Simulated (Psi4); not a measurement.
**C3H8O (methoxyethane) at r2SCAN/6-31G(d) (spherical functions)**

Aim: the energy change on altering one bond length of C3H8O (methoxyethane) at r2SCAN/6-31G* (spherical functions), from 2 runs. 

The results are computed with Psi4 1.11.

### 1 The molecule

The species is C3H8O (12 atoms), meant as a singlet with charge 0. SMILES: `CCOC`. The shape is that of a PBE0-D4/def2-TZVP optimisation. This is one conformer, not always the lowest.

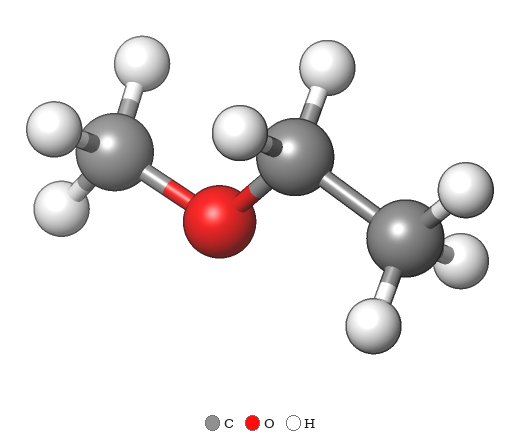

Viewed from a chosen angle; carbon grey, oxygen red, hydrogen white.

### 2 Energy and gradient at r2SCAN/6-31G(d) (spherical functions)

The input, c3h8o.py:

```python
import psi4

psi4.set_memory(1600000000)
psi4.set_num_threads(1)
psi4.set_output_file('c3h8o.out', False)

molecule = psi4.geometry("""
C     -1.552400     0.504300     0.733800
C     -0.424200    -0.307900     0.152000
O      0.626400     0.556900    -0.197600
C      1.717300    -0.124000    -0.747300
H     -1.913800     1.234400     0.007100
H     -1.218500     1.042600     1.623000
H     -2.383900    -0.145800     1.014400
H     -0.764400    -0.862800    -0.737000
H     -0.068400    -1.054400     0.880100
H      2.482200     0.614500    -0.988900
H      2.138100    -0.852700    -0.039400
H      1.438600    -0.660100    -1.666100
symmetry c1
""")

psi4.set_options({
    'basis': '6-31G*',
    'reference': 'rks',
    'puream': True,
    'e_convergence': 1e-09,
    'd_convergence': 1e-08,
    'scf_type': 'pk',
    'dft_radial_points': 99,
    'dft_spherical_points': 590,
})

E, wfn = psi4.gradient("r2scan", return_wfn=True)
psi4.oeprop(wfn, "QUADRUPOLE", "LOWDIN_CHARGES", "MAYER_INDICES", title="R2SCAN")
print('gradient / Eh bohr^-1')
print(E.np.round(6))
print(f'energy = {wfn.energy():.10f} Eh')
```

Command:

```console
python c3h8o.py
```

c3h8o.out:

```text
[...]
  Running in c1 symmetry.
[...]
  Nuclear repulsion =  134.219734989060754
[...]
  Multiplicity = 1
[...]
  Nalpha       = 17
  Nbeta        = 17
[...]
    Number of basis functions: 72
[...]
   @RKS iter   1:  -193.89977394608854   -2.61629e-01   1.06951e-02 ADIIS/DIIS
[...]
   @RKS iter  11:  -194.21247813668396   -2.48974e-11   8.46752e-09 DIIS
[...]
    Orbital Energies [Eh]
    ---------------------
    Doubly Occupied:
       1A    -18.962679     2A    -10.079840     3A    -10.073435
       4A    -10.024204     5A     -0.995525     6A     -0.726069
       7A     -0.637722     8A     -0.568421     9A     -0.453386
      10A     -0.443923    11A     -0.416527    12A     -0.384467
      13A     -0.349822    14A     -0.328469    15A     -0.317819
      16A     -0.277847    17A     -0.212524
[...]
  @RKS Final Energy:  -194.21247813668396
   => Energetics <=
    Nuclear Repulsion Energy =            134.2197349890607541
    One-Electron Energy =                -528.2403982382068079
    Two-Electron Energy =                 227.5797195580711616
    DFT Exchange-Correlation Energy =     -27.7715344456090243
    Empirical Dispersion Energy =           0.0000000000000000
    VV10 Nonlocal Energy =                  0.0000000000000000
    Total Energy =                       -194.2124781366839557
[...]
  -Total Gradient:
     Atom            X                  Y                   Z
    ------   -----------------  -----------------  -----------------
       1        0.001602371206    -0.001482829716    -0.000919722702
       2       -0.000277813292     0.004086277407     0.000594074283
       3        0.000169796009    -0.010469957698    -0.001311676201
       4       -0.001487493255     0.002250079099     0.000942587384
       5        0.000673838676    -0.001979421790     0.001962479119
       6       -0.001087742845    -0.001463884360    -0.002141449567
       7        0.002113118032     0.001718305779    -0.000706872907
       8        0.001361120607     0.002185805210     0.002572682210
       9       -0.000704801452     0.002760926548    -0.002261351687
      10       -0.001376015138    -0.002368185895     0.000300999859
      11       -0.001522218671     0.002612599989    -0.001894596618
      12        0.000527460582     0.002048948480     0.002854458578
[...]
 Multipole Moments:
 ------------------------------------------------------------------------------------
     Multipole            Electronic (a.u.)      Nuclear  (a.u.)        Total (a.u.)
 ------------------------------------------------------------------------------------
 L = 1.  Multiply by 2.5417464519 to convert [e a0] to [Debye]
 Dipole X            :          1.0878865           -1.0955661           -0.0076795
 Dipole Y            :          1.3472038           -1.7742759           -0.4270721
 Dipole Z            :         -0.3091226            0.2619444           -0.0471782
 Magnitude           :                                                    0.4297387
 L = 2.  Multiply by 1.3450342976 to convert [e a0^2] to [Debye ang]
 Quadrupole XX       :       -233.2075051          215.3708537          -17.8366514
 Quadrupole XY       :         23.2235298          -23.4871108           -0.2635809
[...]
```

On the terminal:

```text
gradient / Eh bohr^-1
[[ 0.001602 -0.001483 -0.00092 ]
 [-0.000278  0.004086  0.000594]
 [ 0.00017  -0.01047  -0.001312]
 [-0.001487  0.00225   0.000943]
 [ 0.000674 -0.001979  0.001962]
 [-0.001088 -0.001464 -0.002141]
 [ 0.002113  0.001718 -0.000707]
 [ 0.001361  0.002186  0.002573]
 [-0.000705  0.002761 -0.002261]
 [-0.001376 -0.002368  0.000301]
 [-0.001522  0.002613 -0.001895]
 [ 0.000527  0.002049  0.002854]]
energy = -194.2124781367 Eh
```

It took 57 s on 1 thread of Intel Xeon at 2.70GHz, shared host; peak memory 1 GiB.

### 3 The distorted shape: a single-point energy at r2SCAN/6-31G(d) (spherical functions)

The input, c3h8o.json:

```json
{
  "schema_name": "qcschema_input",
  "schema_version": 1,
  "molecule": {
    "schema_name": "qcschema_molecule",
    "schema_version": 2,
    "symbols": ["C", "C", "O", "C", "H", "H", "H", "H", "H", "H", "H", "H"],
    "geometry": [-2.30159571, 2.16871584, 3.47026471, -0.1696067, 0.63388028, 2.37082205, 1.81573957, 2.26811544, 1.7101738, 3.8772418, 0.98140092, 0.67139135, -2.98454273, 3.54840488, 2.09700073, -1.67061616, 3.18595541, 5.15060918, -3.87290299, 0.94020489, 4.00052186, -0.81249153, -0.41472874, 0.69085553, 0.50275786, -0.77680027, 3.74673164, 5.32269331, 2.37696366, 0.21483351, 4.67243855, -0.39564251, 2.00912847, 2.71856, -1.24740821, -3.1484727],
    "molecular_charge": 0,
    "molecular_multiplicity": 1,
    "fix_symmetry": "c1",
    "fix_com": true,
    "fix_orientation": true
  },
  "driver": "energy",
  "model": {
    "method": "r2scan",
    "basis": "6-31G*"
  },
  "keywords": {
    "puream": true,
    "e_convergence": 1e-09,
    "d_convergence": 1e-08,
    "scf_type": "pk",
    "dft_radial_points": 99,
    "dft_spherical_points": 590,
    "scf_properties": ["MAYER_INDICES", "MULLIKEN_CHARGES", "WIBERG_LOWDIN_INDICES"]
  }
}
```

Command:

```console
psi4 --qcschema c3h8o.json -n 1 --memory 1600MB
```

stdout:

```text
[...]
  Running in c1 symmetry.
[...]
  Nuclear repulsion =  131.155585576268436
[...]
  Multiplicity = 1
[...]
  Nalpha       = 17
  Nbeta        = 17
[...]
    Number of basis functions: 72
[...]
   @RKS iter   1:  -193.57584760040228   -1.71602e-01   1.18620e-02 ADIIS/DIIS
[...]
   @RKS iter  14:  -194.05732895092149   -3.32534e-12   6.67620e-09 DIIS
[...]
    Orbital Energies [Eh]
    ---------------------
    Doubly Occupied:
       1A    -19.023598     2A    -10.133289     3A    -10.098636
       4A    -10.037911     5A     -1.037836     6A     -0.744663
       7A     -0.645484     8A     -0.580771     9A     -0.477466
      10A     -0.455923    11A     -0.437580    12A     -0.375146
      13A     -0.362572    14A     -0.343527    15A     -0.318587
      16A     -0.281120    17A     -0.202786
[...]
  @RKS Final Energy:  -194.05732895092149
   => Energetics <=
    Nuclear Repulsion Energy =            131.1555855762684359
    One-Electron Energy =                -521.3349525025854518
    Two-Electron Energy =                 223.6712364119376275
    DFT Exchange-Correlation Energy =     -27.5491984365420848
    Empirical Dispersion Energy =           0.0000000000000000
    VV10 Nonlocal Energy =                  0.0000000000000000
    Total Energy =                       -194.0573289509214874
[...]
 Multipole Moments:
 ------------------------------------------------------------------------------------
     Multipole            Electronic (a.u.)      Nuclear  (a.u.)        Total (a.u.)
 ------------------------------------------------------------------------------------
 L = 1.  Multiply by 2.5417464519 to convert [e a0] to [Debye]
 Dipole X            :        -26.9674588           26.8380492           -0.1294096
 Dipole Y            :        -48.0205385           48.0658549            0.0453164
 Dipole Z            :        -66.6131840           67.5174673            0.9042833
 Magnitude           :                                                    0.9146194
[...]
  Mulliken Charges: (a.u.)
   Center  Symbol    Alpha    Beta     Spin     Total
       1     C     3.27587  3.27587  0.00000 -0.55175
       2     C     3.02867  3.02867  0.00000 -0.05733
       3     O     4.19953  4.19953  0.00000 -0.39905
       4     C     3.05117  3.05117  0.00000 -0.10233
       5     H     0.40186  0.40186  0.00000  0.19627
       6     H     0.40609  0.40609  0.00000  0.18783
       7     H     0.40817  0.40817  0.00000  0.18366
       8     H     0.40951  0.40951  0.00000  0.18097
       9     H     0.42249  0.42249  0.00000  0.15502
      10     H     0.40417  0.40417  0.00000  0.19166
      11     H     0.41253  0.41253  0.00000  0.17494
[...]
```

The result, in JSON:

```text
{
 "driver": "energy",
 "model": {
  "method": "r2scan",
  "basis": "6-31G*"
 },
 "success": true,
 "return_result": -194.0573289509215,
 "properties": {
  "calcinfo_nbasis": 72,
  "calcinfo_nmo": 72,
  "calcinfo_nalpha": 17,
  "calcinfo_nbeta": 17,
  "calcinfo_natom": 12,
  "nuclear_repulsion_energy": 131.15558557626844,
  "return_energy": -194.0573289509215,
  "scf_one_electron_energy": -521.3349525025855,
  "scf_two_electron_energy": 223.67123641193763,
  "scf_xc_energy": -27.549198436542085,
  "scf_dipole_moment": [-0.1294096211579543, 0.045316417602720094, 0.904283253417276],
  "scf_total_energy": -194.0573289509215,
  "scf_iterations": 14
 }
}
```

Wall time 60 s (1 thread of Intel Xeon at 2.70GHz, shared host); peak memory 1 GiB.

### 4 Results

Level: r2SCAN/6-31G* (spherical functions).

| quantity | value |
| --- | --- |
| first shape: total energy | -194.21248 Eh |
| first shape: dipole moment | 1.09 D |
| first shape: HOMO energy | -5.78 eV |
| first shape: LUMO energy | 2.37 eV |
| first shape: HOMO–LUMO gap | 8.15 eV |
| first shape: largest force on an atom | 0.543 eV/Å |
| distorted shape: total energy | -194.05733 Eh |
| distorted shape: dipole moment | 2.32 D |
| distorted shape: HOMO energy | -5.52 eV |
| distorted shape: LUMO energy | -3.03 eV |
| distorted shape: HOMO–LUMO gap | 2.49 eV |
| energy change with the C4–H12 bond stretched from 1.100 to 2.419 Å | 4.222 eV |

What this shows: One bond (distorted shape) is far stretched, which a spin-restricted single reference describes badly; a broken-symmetry solution may lie lower. With the C4–H12 bond stretched from 1.100 to 2.419 Å the energy rises by 4.22 eV (407 kJ/mol). The first shape isn't relaxed at this level, so the change isn't measured from a minimum. A restricted reference can't describe the breaking bond well at this length. The largest force (first shape) is 0.54 eV/Å: the shape isn't a stationary point for this species at this level. Mulliken charges (distorted shape) run from -0.55 on C1 to +0.20 on H5; they depend strongly on the basis.
